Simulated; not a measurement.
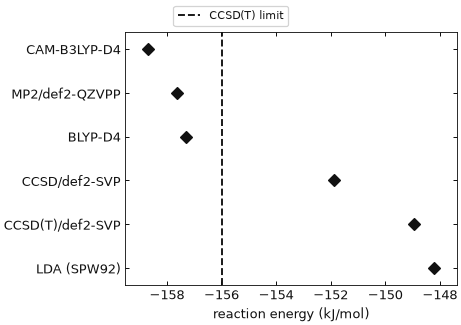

Electronic reaction energy of C₃H₉NSi (CC(C)[Si]N) [singlet] + HBr (Br) → SiNH₂Br (N[Si]Br) [singlet] + C₃H₈ (CCC) (SMILES in brackets) at several levels (functionals in def2-TZVPP unless a basis is named), isolated molecules at PBE0-D4 triple-zeta geometries, minima by their frequencies, no zero-point or thermal terms. The line is frozen-core CCSD(T) at the basis limit (MP2 extrapolated from triple and quadruple zeta, plus CCSD(T) less MP2 in a smaller set). The distance of MP2/def2-QZVPP, CCSD/def2-SVP and CCSD(T)/def2-SVP to the limit includes basis error. The limit lies 4.7 kJ/mol from CCSD(T)/def2-TZVPP, so the line itself is uncertain by a part of that.

Question: Which level comes closest to the line (CCSD(T) limit), and which misses most?

Answer: Closest BLYP-D4 (−157.3 kJ/mol), against −156.0 kJ/mol; farthest LDA (SPW92) (−148.2 kJ/mol).

Question: Give the values.

Answer:
```tsv
level	kJ/mol	less CCSD(T) limit
CAM-B3LYP-D4	−158.7	−2.7
MP2/def2-QZVPP	−157.6	−1.6
BLYP-D4	−157.3	−1.3
CCSD/def2-SVP	−151.9	4.1
CCSD(T)/def2-SVP	−148.9	7.1
LDA (SPW92)	−148.2	7.8
CCSD(T) limit	−156.0	0.0
```

Note: no scalar relativity up to krypton; outer-core shells are correlated without core-valence functions, which makes the correlated values less sure; one conformer of each flexible molecule.
